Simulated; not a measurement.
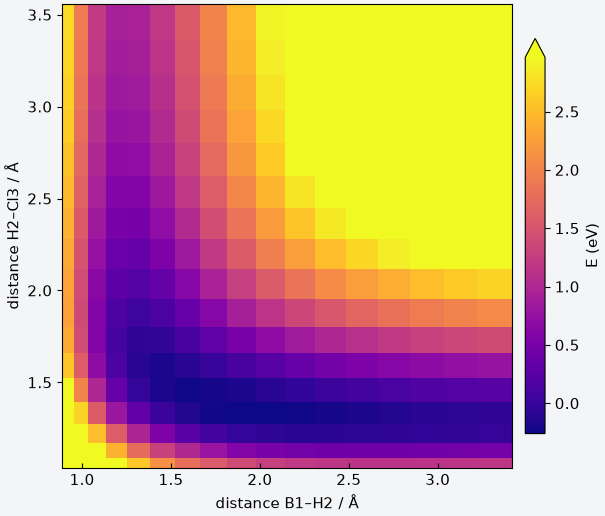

Energy landscape of the system B + HCl, spin multiplicity 2. 
- The first coordinate is: distance B1–H2; the second: distance H2–Cl3.
- Nothing is relaxed (the angle B1–H2–Cl3 is fixed at 180 degrees).
- The grid has 17 × 17 points.
- Points are written as (first, second).
- Energies: eV, counted from B far from the relaxed HCl (each part in its own basis).
- Energies and slopes of some neighbouring points disagree (a jump in structure or state, or too coarse a mesh). In part of the range the unrestricted reference is strongly spin-contaminated.
- Method: UKS PBE0-D4/def2-SVPD.

The picture shows one coloured cell a grid point, one colour for all values above the top of the scale. 

### Describe this landscape.

The lowest grid point is at (2.056 Å, 1.336 Å), −0.26 eV from B far from the relaxed HCl (each part in its own basis). Some other grid points that lie below all their computed neighbours, which need not make them true minima: (1.591 Å, 1.460 Å) (0.023 eV higher). The highest grid point, (0.920 Å, 1.064 Å), lies 7.06 eV above the lowest.

The input of one point:

```yaml
crystal:
  periodic: [false, false, false]
  atoms:
    - { symbol: B, position_ang: [-2.056, 0.0, 0.0] }
    - { symbol: H, position_ang: [0.0, 0.0, 0.0] }
    - { symbol: Cl, position_ang: [1.336, 0.0, 0.0] }
magnetization:
  spin_polarized: true
  initial_magnetization: 1
basis:
  gaussian: { orbitals: def2-SVPD }
hamiltonian:
  xc: pbe0
  dispersion: d4
output:
  forces: true
```

Each point was launched as `dft run input.yaml --threads 1 --pin off --max-ram 2560MiB --backend cpu --events-out ev --progress --plain --runs-dir out`. Time for the 289 points that were run: 24 min on 1 thread of Arm Neoverse V1, with other jobs on the host.
